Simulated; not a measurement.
# Si2GeC3: a trial structure relaxed, part 3 of 3

Aim: relax a trial structure of Si2GeC3 and see where it ends.

DFT PBE, scalar-relativistic, plane waves, PAW. Earlier steps stand in the parts before.

## Step 4: Full relaxation

The end of the coarse run is made exact in the group found at a tolerance of 0.06 Å and reduced to its primitive cell.

input.yaml

```yaml
crystal:
  lattice:
    - [4.5577721678, 0.0, 0.0]
    - [-2.2788860839, 3.947146482, 0.0]
    - [0.0, 0.0, 6.0786077044]
  atoms:
    - { symbol: Si, position: [0.3333333333, 0.6666666667, 0.5] }
    - { symbol: Si, position: [0.6666666667, 0.3333333333, 0.5] }
    - { symbol: Ge, position: [0.0, 0.0, 0.0] }
    - { symbol: C, position: [0.0, 0.0, 0.7141832755] }
    - { symbol: C, position: [0.0, 0.0, 0.2858167245] }
    - { symbol: C, position: [0.0, 0.0, 0.5] }
basis:
  ecutwfc: 420
kpoints:
  mp_grid: { grid: [12, 12, 6] }
hamiltonian:
  xc: pbe
scf:
  occupations: { method: gaussian, width: 0.1 }
output:
  forces: true
  stress: true
  eigenvalues: true
relax:
  adjacent_minimum: "off"
  f_tol: 0.01
  max_steps: 80
  cell: { stress_tol: 0.05 }
```

On the command line:

```bash
$ dft run input.yaml --threads 1 --pin off --max-ram 2560MiB --backend cpu --events-out ev --progress --plain --runs-dir out
```

Output:

```text
Warning: RAYON_NUM_THREADS=1 ignored (pool sized by the plan → 1); use --threads N
Engine: dft, aarch64-unknown-linux-gnu
Pseudopotentials: kind: paw
Pseudopotential: Si, paw, valence charge 4, recommended cutoff 420 eV (normal), Si.paw
Pseudopotential: Ge, paw, valence charge 14, recommended cutoff 420 eV (normal), Ge.paw
Pseudopotential: C, paw, valence charge 4, recommended cutoff 420 eV (normal), C.paw
Functional definition: PBE
  parameter kappa = 0.804
  parameter beta = 0.06672455060314922
  exchange = pbe_x(kappa = kappa, mu = beta*pi^2/3)
  correlation = pbe_c(beta = beta)
Crystal: 6 atoms, lattice volume = 109.355 Å³
Basis set: ecut = 420 eV, 2187 PW (Γ), exchange–correlation on 64×64×90 points (8 copies of the dense FFT grid, shifted against one another)
Bands: 23, of which v1, the nominal top of the filled ones, is band 17 counted from 1 (16 counted from 0)
Symmetry: 24 space group operations
Space group: P6/mmm (ITA 191), of the structure as read, at distance tolerance 4.8e-5 Å
k-points: 76 of 864
Non-local potential: Si, projectors of the file, l = 0: 2, l = 1: 2, l = 2: 2
Non-local potential: Ge, projectors of the file, l = 0: 2, l = 1: 2, l = 2: 3, l = 3: 1
Non-local potential: C, projectors of the file, l = 0: 2, l = 1: 2, l = 2: 1
PAW form: soft (Blöchl's): semilocal exchange-correlation on the pseudo side does not see the compensation charge
PAW one-centre angular grid: Si, 110 points (default); XC on 64 Gauss nodes
PAW one-centre angular grid: Ge, 590 points (default); XC on 64 Gauss nodes
PAW one-centre angular grid: C, 110 points (default); XC on 64 Gauss nodes
Initial density: superposition of atomic densities (neutral atoms: chi_scale 0, normalization atom), corrected by the library's trained network
Initial wavefunctions: pseudopotential atomic-orbital guess
Functional: x = pbe(κ = 0.804, μ = 0.2195149727645171), c = pbe(β = 0.06672455060314922)
SCF iter   1: F=—  HF=-6308.986102 eV  |F-HF|=—  |Δ(HF+E_count)|=         —  Δρ=1.40e-2  dr2=2.00e-1  ethr=1.77e-3  ⟨swp⟩=5.8  Hψ=8578  notcnv=0
preconditioner: auto → LDOS  [metal: Δε(μ)=0.025 eV  Ē_g=8.956 eV  σ=0.100 eV  W_gap=0.14  n_scr=22 (ndim 8)  ℏωp=17.4 eV  f_vac=0.013  D(μ)=2.41/eV (n_scr^D=20)  β→1.0]
SCF iter   2: F=—  HF=-6308.972827 eV  |F-HF|=—  |Δ(HF+E_count)|=   1.33e-2  Δρ=9.04e-3  dr2=1.15e-1  ethr=5.89e-4  ⟨swp⟩=2.1  Hψ=3633  notcnv=0  defer=81
SCF iter   3: F=—  HF=-6308.947216 eV  |F-HF|=—  |Δ(HF+E_count)|=   2.56e-2  Δρ=1.01e-3  dr2=1.85e-3  ethr=3.37e-4  ⟨swp⟩=2.0  Hψ=2913  notcnv=0  defer=81
SCF iter   4: F=—  HF=-6308.947134 eV  |F-HF|=—  |Δ(HF+E_count)|=   8.27e-5  Δρ=2.40e-4  dr2=5.69e-5  ethr=5.43e-6  ⟨swp⟩=2.8  Hψ=3142  notcnv=0  defer=81
SCF iter   5: F=—  HF=-6308.947098 eV  |F-HF|=—  |Δ(HF+E_count)|=   3.59e-5  Δρ=1.14e-4  dr2=1.88e-5  ethr=1.67e-7  ⟨swp⟩=2.0  Hψ=2988  notcnv=0  defer=76
SCF iter   6: F=—  HF=-6308.947087 eV  |F-HF|=—  |Δ(HF+E_count)|=   1.05e-5  Δρ=2.82e-5  dr2=1.99e-6  ethr=5.53e-8  ⟨swp⟩=2.0  Hψ=2757  notcnv=0  defer=76
SCF iter   7: F=-6308.947087 eV  HF=-6308.947087 eV  |F-HF|=2.24e-8  |Δ(HF+E_count)|=   3.57e-7  Δρ=5.16e-6  dr2=4.81e-8  ethr=2.94e-10  ⟨swp⟩=7.8  Hψ=8934  notcnv=0
SCF 1 converged in 7 iterations: F = -6308.947087 eV  dr2 = 4.81e-8
relax step   1: F+E_penalty+E_count = -6308.94708691 eV  Δ(F+E_penalty+E_count) = +0.000e0 eV  max|allowed force component| = 8.383e-2 eV/Å  Δτ_max = 0.0000 Å  P = +0.357 GPa  Ω = 109.355 Å³  (7 SCF iters, dr2 threshold 1.00e-7 eV, accepted)
Crystal: 6 atoms, lattice volume = 111.307 Å³
Basis set: ecut = 420 eV, 2211 PW (Γ), exchange–correlation on 64×64×90 points (8 copies of the dense FFT grid, shifted against one another)
Initial density: handed on by an earlier stage of this run
Initial wavefunctions: those handed on with the density
iter 1 solved again at ethr=9.92e-6 eV; its pass at ethr=3.10e-3 eV (dr2=3.37e-3 eV) is discarded
SCF iter   1: F=—  HF=-6308.956650 eV  |F-HF|=—  |Δ(HF+E_count)|=         —  Δρ=1.34e-3  dr2=3.39e-3  ethr=9.92e-6  ⟨swp⟩=1.3  Hψ=10290  notcnv=0
preconditioner: auto → LDOS  [metal: Δε(μ)=0.018 eV  Ē_g=8.888 eV  σ=0.100 eV  W_gap=0.10  n_scr=22 (ndim 8)  ℏωp=17.2 eV  f_vac=0.023  D(μ)=2.16/eV (n_scr^D=8)  β→1.0]
SCF iter   2: F=—  HF=-6308.955925 eV  |F-HF|=—  |Δ(HF+E_count)|=   7.25e-4  Δρ=4.44e-4  dr2=2.41e-4  ethr=9.92e-6  ⟨swp⟩=2.0  Hψ=2568  notcnv=0
SCF iter   3: F=—  HF=-6308.955869 eV  |F-HF|=—  |Δ(HF+E_count)|=   5.58e-5  Δρ=1.28e-4  dr2=1.99e-5  ethr=7.10e-7  ⟨swp⟩=2.0  Hψ=3050  notcnv=0
SCF iter   4: F=—  HF=-6308.955862 eV  |F-HF|=—  |Δ(HF+E_count)|=   6.96e-6  Δρ=3.13e-5  dr2=8.37e-7  ethr=5.84e-8  ⟨swp⟩=2.0  Hψ=3004  notcnv=0
SCF iter   5: F=-6308.955862 eV  HF=-6308.955862 eV  |F-HF|=1.36e-7  |Δ(HF+E_count)|=   1.09e-7  Δρ=1.22e-5  dr2=1.97e-7  ethr=1.76e-9  ⟨swp⟩=6.5  Hψ=7755  notcnv=0
SCF 2 converged in 5 iterations: F = -6308.955862 eV  dr2 = 1.97e-7
relax step   2: F+E_penalty+E_count = -6308.95586224 eV  Δ(F+E_penalty+E_count) = -8.775e-3 eV  max|allowed force component| = 3.915e-2 eV/Å  Δτ_max = 0.0007 Å  P = -0.104 GPa  Ω = 111.307 Å³  energy of the carried Pulay correction = -1.962e-3 eV  (5 SCF iters, dr2 threshold 6.00e-7 eV, accepted)
Crystal: 6 atoms, lattice volume = 111.772 Å³
iter 1 solved again at ethr=5.55e-7 eV; its pass at ethr=3.10e-3 eV (dr2=1.89e-4 eV) is discarded
SCF iter   1: F=—  HF=-6308.956486 eV  |F-HF|=—  |Δ(HF+E_count)|=         —  Δρ=4.53e-4  dr2=2.29e-4  ethr=5.55e-7  ⟨swp⟩=3.4  Hψ=10567  notcnv=0
preconditioner: auto → LDOS  [metal: Δε(μ)=0.005 eV  Ē_g=8.900 eV  σ=0.100 eV  W_gap=0.03  n_scr=22 (ndim 8)  ℏωp=17.2 eV  f_vac=0.024  D(μ)=2.09/eV (n_scr^D=8)  β→1.0]
SCF iter   2: F=—  HF=-6308.956440 eV  |F-HF|=—  |Δ(HF+E_count)|=   4.54e-5  Δρ=2.81e-4  dr2=1.13e-4  ethr=5.55e-7  ⟨swp⟩=2.0  Hψ=2707  notcnv=0
SCF iter   3: F=—  HF=-6308.956415 eV  |F-HF|=—  |Δ(HF+E_count)|=   2.52e-5  Δρ=4.91e-5  dr2=2.55e-6  ethr=3.33e-7  ⟨swp⟩=2.0  Hψ=2597  notcnv=0
SCF iter   4: F=-6308.956415 eV  HF=-6308.956415 eV  |F-HF|=4.18e-8  |Δ(HF+E_count)|=   6.32e-8  Δρ=8.25e-6  dr2=5.33e-8  ethr=1.76e-9  ⟨swp⟩=6.7  Hψ=7839  notcnv=0
SCF 3 converged in 4 iterations: F = -6308.956415 eV  dr2 = 5.33e-8
relax step   3: F+E_penalty+E_count = -6308.95641523 eV  Δ(F+E_penalty+E_count) = -5.530e-4 eV  max|allowed force component| = 3.895e-3 eV/Å  Δτ_max = 0.0008 Å  P = +0.011 GPa  Ω = 111.772 Å³  energy of the carried Pulay correction = -2.425e-3 eV  (4 SCF iters, dr2 threshold 6.00e-7 eV, accepted)
Initial wavefunctions: pseudopotential atomic-orbital guess (no wavefunctions were taken with the density)
iter 1 solved again at ethr=1.45e-7 eV; its pass at ethr=3.10e-3 eV (dr2=4.93e-5 eV) is discarded
SCF iter   1: F=—  HF=-6308.952563 eV  |F-HF|=—  |Δ(HF+E_count)|=         —  Δρ=4.22e-4  dr2=1.49e-5  ethr=1.45e-7  ⟨swp⟩=3.4  Hψ=13843  notcnv=0
preconditioner: auto → LDOS  [metal: Δε(μ)=0.002 eV  Ē_g=8.901 eV  σ=0.100 eV  W_gap=0.01  n_scr=22 (ndim 8)  ℏωp=17.2 eV  f_vac=0.024  D(μ)=2.07/eV (n_scr^D=8)  β→1.0]
SCF iter   2: F=—  HF=-6308.959674 eV  |F-HF|=—  |Δ(HF+E_count)|=   7.11e-3  Δρ=5.71e-5  dr2=9.86e-6  ethr=4.38e-8  ⟨swp⟩=2.9  Hψ=2763  notcnv=0
SCF iter   3: F=—  HF=-6308.959653 eV  |F-HF|=—  |Δ(HF+E_count)|=   2.18e-5  Δρ=3.00e-5  dr2=1.21e-6  ethr=2.90e-8  ⟨swp⟩=2.0  Hψ=2298  notcnv=0
SCF iter   4: F=—  HF=-6308.959673 eV  |F-HF|=—  |Δ(HF+E_count)|=   2.08e-5  Δρ=1.29e-5  dr2=3.55e-7  ethr=3.56e-9  ⟨swp⟩=2.0  Hψ=2656  notcnv=0
SCF iter   5: F=—  HF=-6308.959674 eV  |F-HF|=—  |Δ(HF+E_count)|=   1.01e-6  Δρ=2.73e-6  dr2=1.02e-8  ethr=1.04e-9  ⟨swp⟩=2.0  Hψ=2527  notcnv=0
SCF iter   6: F=—  HF=-6308.959674 eV  |F-HF|=—  |Δ(HF+E_count)|=   1.39e-9  Δρ=8.93e-7  dr2=7.10e-10  ethr=3.00e-11  ⟨swp⟩=2.0  Hψ=3057  notcnv=0
SCF iter   7: F=—  HF=-6308.959674 eV  |F-HF|=—  |Δ(HF+E_count)|=  5.07e-10  Δρ=2.77e-7  dr2=1.20e-10  ethr=2.09e-12  ⟨swp⟩=2.0  Hψ=2989  notcnv=0
SCF iter   8: F=-6308.959674 eV  HF=-6308.959674 eV  |F-HF|=5.46e-12  |Δ(HF+E_count)|=  6.73e-11  Δρ=4.07e-8  dr2=3.80e-12  ethr=1.00e-12  ⟨swp⟩=5.1  Hψ=6471  notcnv=0
SCF 4 converged in 8 iterations: F = -6308.959674 eV  dr2 = 3.80e-12
relax step   4: F+E_penalty+E_count = -6308.95967431 eV  Δ(F+E_penalty+E_count) = -3.259e-3 eV  max|allowed force component| = 3.256e-3 eV/Å  Δτ_max = 0.0000 Å  P = +0.048 GPa  Ω = 111.772 Å³  stress off target by 6.19e-2 GPa  SCF on the basis re-selected at this cell (its energy is not comparable with the rows above)  (8 SCF iters)
basis re-selected at this cell: Δ(F+E_penalty+E_count) = -3.259e-3 eV, ΔP = +0.037 GPa vs the last step (what re-selecting the basis moved, of the pressure what is left beyond the Pulay correction that the steps carried, after the strain that the cell walked since its last selection, with what the two solves' SCF thresholds leave and, on support functions, any second-order correction that the steps lacked; it is no measure of the basis error at this ecutwfc). This SCF's stress stands 6.19e-2 GPa from its target on what of the cell is left free (relax.cell.stress_tol is 5.00e-2 GPa) and its largest allowed force component is 3.26e-3 eV/Å (relax.f_tol is 1.00e-2 eV/Å): not within both, so this SCF does not close the relaxation
Crystal: 6 atoms, lattice volume = 111.916 Å³
iter 1 solved again at ethr=8.97e-8 eV; its pass at ethr=3.10e-3 eV (dr2=3.05e-5 eV) is discarded
SCF iter   1: F=—  HF=-6308.959575 eV  |F-HF|=—  |Δ(HF+E_count)|=         —  Δρ=1.13e-4  dr2=2.70e-5  ethr=8.97e-8  ⟨swp⟩=2.0  Hψ=9657  notcnv=0
preconditioner: auto → LDOS  [metal: Δε(μ)=0.001 eV  Ē_g=8.897 eV  σ=0.100 eV  W_gap=0.01  n_scr=22 (ndim 8)  ℏωp=17.2 eV  f_vac=0.027  D(μ)=2.06/eV (n_scr^D=8)  β→1.0]
SCF iter   2: F=—  HF=-6308.959543 eV  |F-HF|=—  |Δ(HF+E_count)|=   3.18e-5  Δρ=5.42e-5  dr2=4.02e-6  ethr=7.94e-8  ⟨swp⟩=2.0  Hψ=2602  notcnv=0
SCF iter   3: F=—  HF=-6308.959543 eV  |F-HF|=—  |Δ(HF+E_count)|=   8.80e-8  Δρ=1.52e-5  dr2=3.07e-7  ethr=1.18e-8  ⟨swp⟩=2.0  Hψ=2651  notcnv=0
SCF iter   4: F=-6308.959543 eV  HF=-6308.959543 eV  |F-HF|=3.49e-9  |Δ(HF+E_count)|=   6.02e-8  Δρ=2.31e-6  dr2=5.98e-9  ethr=2.81e-11  ⟨swp⟩=3.9  Hψ=7544  notcnv=0
SCF 5 converged in 4 iterations: F = -6308.959543 eV  dr2 = 5.98e-9
relax step   5: F+E_penalty+E_count = -6308.95954333 eV  Δ(F+E_penalty+E_count) = +1.310e-4 eV  max|allowed force component| = 7.346e-4 eV/Å  Δτ_max = 0.0000 Å  P = -0.003 GPa  Ω = 111.916 Å³  energy of the carried Pulay correction = -1.581e-4 eV  (4 SCF iters, dr2 threshold 9.56e-9 eV, accepted)
iter 1 solved again at ethr=1.65e-7 eV; its pass at ethr=3.10e-3 eV (dr2=5.60e-5 eV) is discarded
SCF iter   1: F=—  HF=-6308.959743 eV  |F-HF|=—  |Δ(HF+E_count)|=         —  Δρ=5.24e-6  dr2=8.53e-9  ethr=1.65e-7  ⟨swp⟩=3.5  Hψ=13552  notcnv=0
eigensolver tolerance schedule: the retry pair's looser diagonalisation over-reported the residual by 6567.18 of it (diagonalisation noise at 0.54 of the residual, at the tolerance the schedule requests for it); recorded, not acted on — ethr = c·dr2/N_el stays at c = 1.0e-1
preconditioner: auto → LDOS  [metal: Δε(μ)=0.002 eV  Ē_g=8.898 eV  σ=0.100 eV  W_gap=0.01  n_scr=22 (ndim 8)  ℏωp=17.2 eV  f_vac=0.027  D(μ)=2.06/eV (n_scr^D=8)  β→1.0]
SCF iter   2: F=—  HF=-6308.959715 eV  |F-HF|=—  |Δ(HF+E_count)|=   2.83e-5  Δρ=1.24e-6  dr2=1.29e-9  ethr=2.51e-11  ⟨swp⟩=3.3  Hψ=4137  notcnv=0
SCF iter   3: F=—  HF=-6308.959715 eV  |F-HF|=—  |Δ(HF+E_count)|=  5.05e-10  Δρ=6.99e-7  dr2=5.79e-10  ethr=3.80e-12  ⟨swp⟩=2.0  Hψ=3057  notcnv=0
SCF iter   4: F=-6308.959715 eV  HF=-6308.959715 eV  |F-HF|=1.82e-11  |Δ(HF+E_count)|=  3.05e-10  Δρ=1.53e-7  dr2=2.58e-11  ethr=1.00e-12  ⟨swp⟩=4.2  Hψ=8299  notcnv=0
SCF 6 converged in 4 iterations: F = -6308.959715 eV  dr2 = 2.58e-11
relax step   6: F+E_penalty+E_count = -6308.95971456 eV  Δ(F+E_penalty+E_count) = -1.712e-4 eV  max|allowed force component| = 7.993e-4 eV/Å  Δτ_max = 0.0000 Å  P = -0.002 GPa  Ω = 111.916 Å³  stress off target by 7.00e-3 GPa  SCF on the basis re-selected at this cell (its energy is not comparable with the rows above)  (4 SCF iters)
basis re-selected at this cell: Δ(F+E_penalty+E_count) = -1.712e-4 eV, ΔP = +0.001 GPa vs the last step (what re-selecting the basis moved, of the pressure what is left beyond the Pulay correction that the steps carried, after the strain that the cell walked since its last selection, with what the two solves' SCF thresholds leave and, on support functions, any second-order correction that the steps lacked; it is no measure of the basis error at this ecutwfc). This SCF's stress stands 7.00e-3 GPa from its target on what of the cell is left free (relax.cell.stress_tol is 5.00e-2 GPa) and its largest allowed force component is 7.99e-4 eV/Å (relax.f_tol is 1.00e-2 eV/Å): within both
SCF converged after 4 iterations
Free energy (F): -6308.959715 eV
Harris-Foulkes:  -6308.959715 eV  (|F-HF|=1.82e-11)
Internal energy: -6308.949404 eV  (E = F + TS)
E sigma→0 (E₀):  -6308.954559 eV
Entropy (-TS):   -0.010310 eV (-1.718 meV/atom)
Fermi energy:    5.223686 eV
--- Per-component energies (eV) ---
  E_band       = -249.790129
  E_kinetic    = 450.217054
  E_local      = -3692.001920  (includes V_loc(G=0)·N_el)
  E_nonlocal   = 555.654584
  E_hartree    = 1551.958907
  E_xc         = -322.915202
  E_vxc        = -326.885433  (∫ρ·V_xc dr)
  E_paw        = -3343.683161  (= ΣΔE_a)
  E_vpaw       = -340.692434  (= ΣTr[D̂ρ^β])
  E_aug_tail   = 0.000277  (compensation charges beyond the density's cutoff)
  E_ewald      = -1508.179944
  E_smearing   = -0.010310  (= −TS)
  E_closure    = -0.000000  (closes the sum)
  Σ components = -6308.959715   (vs F -6308.959715, Δ=0.00e0)
--- Forces (eV/Å), atoms counted from 1 ---
  atom   1  Si    -0.00000000     0.00000000     0.00000000
  atom   2  Si     0.00000000    -0.00000000     0.00000000
  atom   3  Ge    -0.00000000     0.00000000     0.00000000
  atom   4  C      0.00000000    -0.00000000    -0.00079931
  atom   5  C      0.00000000     0.00000000     0.00079931
  atom   6  C      0.00000000     0.00000000     0.00000000
  max |Σ_I F_I| component: 1.16e-18 eV/Å
--- Stress (GPa, compression-positive) ---
        0.000271       0.000000       0.000000
        0.000000       0.000271       0.000000
        0.000000       0.000000      -0.006997
  P = ⅓ Tr σ = -0.0022 GPa (-0.022 kbar)
--- Band table (eV; the first three rows and the last of 76) ---
  k-point 0: bands = ["-20.9531", "-20.7174", "-20.7174", "-20.6561", "-20.6561", "-11.7084", "-8.4696", "-6.5842", "-3.1461", "-2.6857", "-1.1653", "-1.1653", "2.5429", "3.1498", "3.1498", "3.5714", "3.5714", "3.9175", "5.0820", "5.0820", "5.7655", "8.4229", "8.9208"]
  k-point 1: bands = ["-20.9530", "-20.7174", "-20.7174", "-20.6561", "-20.6561", "-11.6938", "-8.6319", "-6.2812", "-3.1432", "-2.9099", "-1.1226", "-1.1226", "2.5475", "3.0671", "3.0671", "3.1543", "3.1543", "3.8326", "5.8271", "5.8271", "5.9179", "8.3721", "9.2710"]
  k-point 2: bands = ["-20.9528", "-20.7174", "-20.7174", "-20.6561", "-20.6561", "-11.6633", "-8.8868", "-5.6419", "-3.4570", "-3.1372", "-1.0292", "-1.0292", "2.4586", "2.4586", "2.5568", "3.1634", "3.1634", "3.6791", "6.2299", "7.1762", "7.1762", "8.2750", "10.0827"]
  k-point 75: bands = ["-20.9525", "-20.7170", "-20.7170", "-20.6563", "-20.6563", "-11.4235", "-8.8885", "-5.1229", "-3.7992", "-3.6549", "-3.6549", "1.1056", "1.1056", "1.7974", "1.7974", "3.1322", "6.4542", "6.4542", "7.3609", "7.5537", "7.5537", "7.7704", "7.7704"]
--- Relaxed structure (4 steps of the walk, 4 accepted, 2 SCFs on fresh bases) ---
  F+E_penalty+E_count = -6308.95971456 eV   max|allowed force component| = 7.993e-4 eV/Å   (the final SCF, on the basis selected at the relaxed cell)
  cell:  # Å, volume = 111.9160 Å³
    - [4.618138229788036, 0.0, 0.0]
    - [-2.309069114894018, 3.9994250251845362, 0.0]
    - [0.0, 0.0, 6.059373565676242]
  atoms:
    - { symbol: Si, position: [0.3333333333333333, 0.6666666666666667, 0.5] }
    - { symbol: Si, position: [0.6666666666666667, 0.3333333333333333, 0.5] }
    - { symbol: Ge, position: [3.6524885880899625e-35, 6.437961137512483e-36, -5.9454523426513426e-21] }
    - { symbol: C, position: [2.487628417299585e-35, 3.388400598690784e-36, 0.7144306312602668] }
    - { symbol: C, position: [4.140320495802402e-35, 1.3553602394763123e-35, 0.28556936873973326] }
    - { symbol: C, position: [2.961841536951239e-35, 8.471001496726953e-36, 0.5] }
```

Wall time 77 s (1 thread of Arm Neoverse V1, shared host); peak memory 0.47 GiB.

Relaxation path:

| step | E - E(step 1) (eV/cell) | largest force component (eV/Å) | pressure (GPa) | volume (Å³) |
| --- | --- | --- | --- | --- |
| 1 | 0.0000 | 0.0838 | 0.36 | 109.36 |
| 2 | -0.0088 | 0.0391 | -0.10 | 111.31 |
| 3 | -0.0093 | 0.0039 | 0.01 | 111.77 |
| 4 | -0.0126 | 0.0033 | 0.05 | 111.77 |
| 5 | -0.0125 | 0.0007 | 0.00 | 111.92 |
| 6 | -0.0126 | 0.0008 | 0.00 | 111.92 |

Step 1 is the start. Steps 4, 6 each repeat the geometry before them on a plane-wave basis chosen anew, so the energy can jump there without any move.

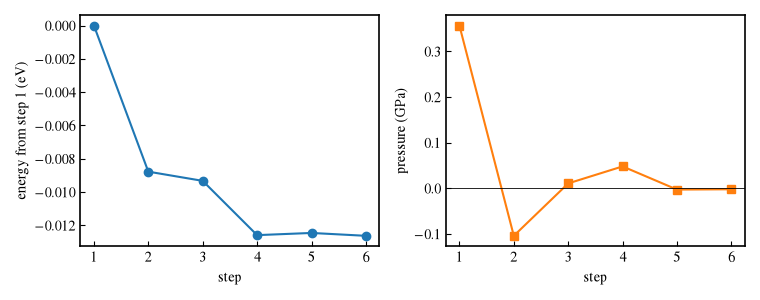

Energy and pressure along the relaxation.

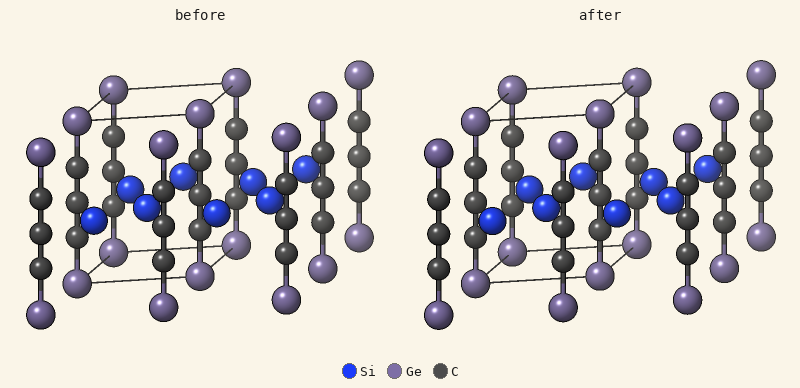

Before and after, at one scale. The change is too small to see at this scale.

|  | before | after | change |
| --- | --- | --- | --- |
| a (Å) | 4.558 | 4.618 | +1.3 % |
| b (Å) | 4.558 | 4.618 | +1.3 % |
| c (Å) | 6.079 | 6.059 | -0.3 % |
| volume (Å³/atom) | 18.23 | 18.65 | +2.3 % |
| shortest distance (Å) | 1.302 | 1.299 | -0.2 % |
| space group (0.01 Å) | P6/mmm | P6/mmm | same |

Forces and stress were held to the start's 24 operations: a distortion of lower symmetry was not tested.

## Step 5: Summary of results

What follows sums up all 3 parts. Changes of volume or cell count from the first structure of part 1.

| quantity | value |
| --- | --- |
| symmetry at the end (tolerance 0.05 Å) | space group P6/mmm (No. 191) |
| conventional cell | a = 4.618 Å, b = 4.618 Å, c = 6.059 Å, α = 90.00°, β = 90.00°, γ = 120.00° |
| volume | 18.65 Å³/atom |
| energy over the elements | +1.75 eV/atom |
| gap on the mesh | none (metal) |

**Reading.** The space group P6/mmm (No. 191) is kept, and the volume per atom grows by 13.0 % from the first guess. The formation energy is positive, so the separate elements lie lower. No finished test with a distortion of lower symmetry is shown, so the end may be a saddle point. Where forces pass 15 eV/Å atoms stand far too close, the PAW spheres overlap strongly and those numbers are rough.
